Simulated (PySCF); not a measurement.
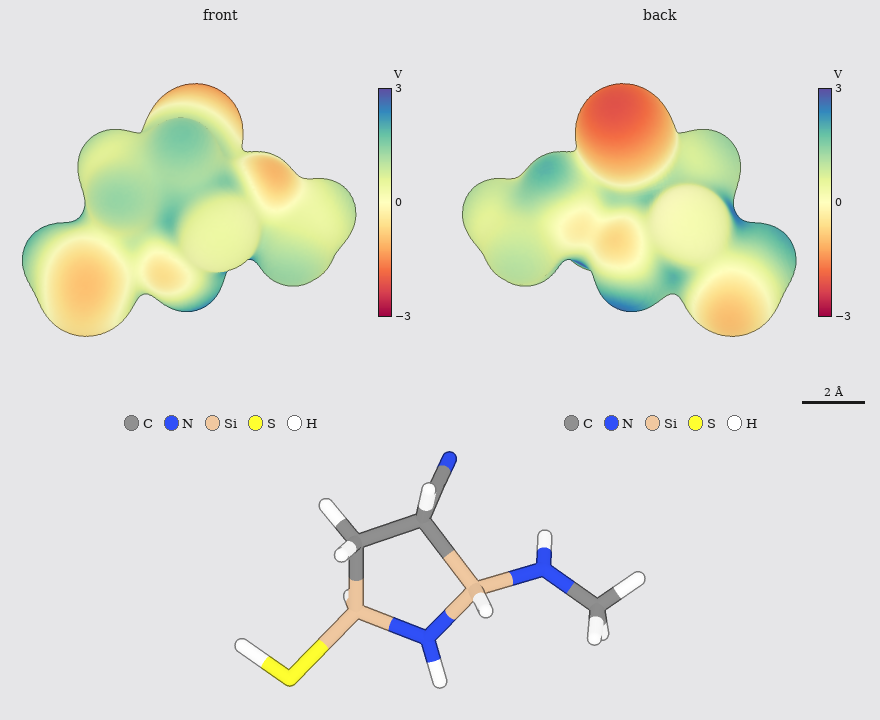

*C4H11N3SSi2. The molecular electrostatic potential painted on the density surface at 0.004 e/bohr³, seen from the front and from behind; the colour scale runs from red (negative) to blue (positive). The bare structure is drawn below in the same view.*

Geometry: GFN2-xTB.

These are results of PySCF 2.14.0, PBE0/pcSseg-1, SCF density, gas phase, non-relativistic, not measurements.

Input

```
{"job": {"kind": "nmr", "xc": "PBE0", "basis": "pcSseg-1"}, "charge": 0, "multiplicity": 1}
C      3.330654     0.409045    -0.493607
N      2.034405     0.762281     0.031285
Si     0.796707    -0.355067     0.387124
N     -0.170935    -1.005725    -0.903956
Si    -1.865414    -0.692853    -0.842866
S     -2.903671    -2.530244    -1.266333
C     -1.944582    -0.139260     0.969110
C     -0.626222     0.585873     1.265866
C     -0.669721     1.911395     0.744508
N     -0.694366     2.964933     0.292832
H      3.555226    -0.615452    -0.208724
H      3.368193     0.480781    -1.584771
H      4.096975     1.064624    -0.076652
H      1.794459     1.724969    -0.153555
H      1.359970    -1.428415     1.205477
H      0.229888    -1.551074    -1.647090
H     -2.310336     0.312592    -1.806203
H     -4.115842    -2.038409    -1.071640
H     -2.022675    -1.005788     1.629152
H     -2.797234     0.506583     1.187308
H     -0.454397     0.656153     2.342262
```

Command:

```sh
OMP_NUM_THREADS=1 python probes_run.py task.json out
```

Question: Describe the electrostatic potential map.

Answer: The most negative region (about −2.1 V, or −48 kcal/mol for a unit charge) lies over N10, the most positive (about +2.5 V, or +58 kcal/mol for a unit charge) over Si3, Si5 and H16. N10 is a likely acceptor of a hydrogen bond.

Question: What dipole moment does the calculation give?

Answer: Its dipole moment is 2.43 D.

The PBE0/pcSseg-1 NMR shielding run behind this (21 atoms in its input) took 2.2 min of wall time on one thread of Arm Neoverse N1, with a peak memory of 1.1 GiB. The host was shared with other jobs.
